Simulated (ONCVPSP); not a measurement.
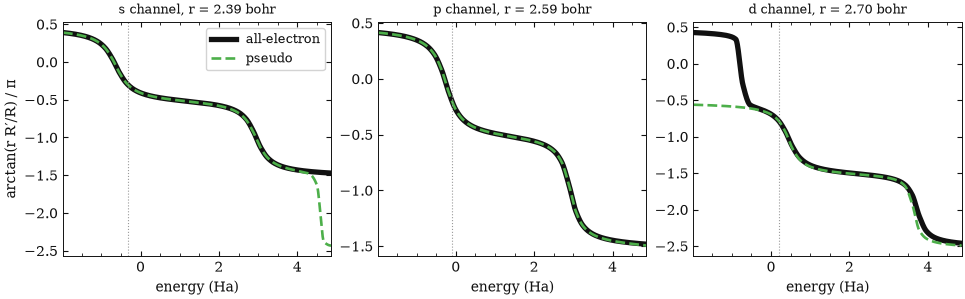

Unwrapped phase arctan(r R′/R) in units of π against energy, all-electron (solid) and pseudo (dashed); the pseudo phase is matched to the all-electron one at the reference energy. Here R(r) is the radial function. A near-vertical step is a level narrower than the spacing of the points behind the curves. The dotted line marks the reference energy of the channel.

ONCVPSP 4.0.1 input (lines: element, Z, core and valence counts, functional; n l f; lmax; l rc ep ncon nbas qcut; lloc lpopt rc5 dvloc0; l nproj debl; icmod fcfact rcfact), LDA (Perdew-Wang 92), scalar-relativistic:

```
  In 49.00    9    2  -001012      upf
    1    0    2.00
    2    0    2.00
    2    1    6.00
    3    0    2.00
    3    1    6.00
    3    2   10.00
    4    0    2.00
    4    1    6.00
    4    2   10.00
    5    0    2.00
    5    1    1.00
    2
    0    2.35    0.00    4    9    2.70
    1    2.55    0.00    5    8    3.70
    2    2.65    0.20    4    9    3.40
    4    5    1.80    4.00
    0    2    3.60
    1    2    2.90
    2    2    2.90
    3    3.00    1.70
```

### Is there a sign of a ghost state?

Going away from the reference energies, the phases part by more than π/2 in: s at about 4.6 Ha (above its reference energy, pseudo phase lower, at the flagged ghost); d at about -0.8 Ha (below its reference energy, pseudo phase lower, at the 4d core level, which only the all-electron atom has). Such a step is either a state that only one of the two atoms has or an ordinary level shifted in energy. The separate test gives: no bound ghost flagged; GHOST(+) flagged for s at 123.4 eV (flags above 300 eV left out).

### How far from the reference energy is each channel transferable, at a tolerance of 0.05 rad?

s: up to about 4.1 Ha; p: over the whole range drawn; d: between about -0.3 and 0.5 Ha.

Run time: the ONCVPSP run behind this took 3.9 s on one thread (processor not recorded).
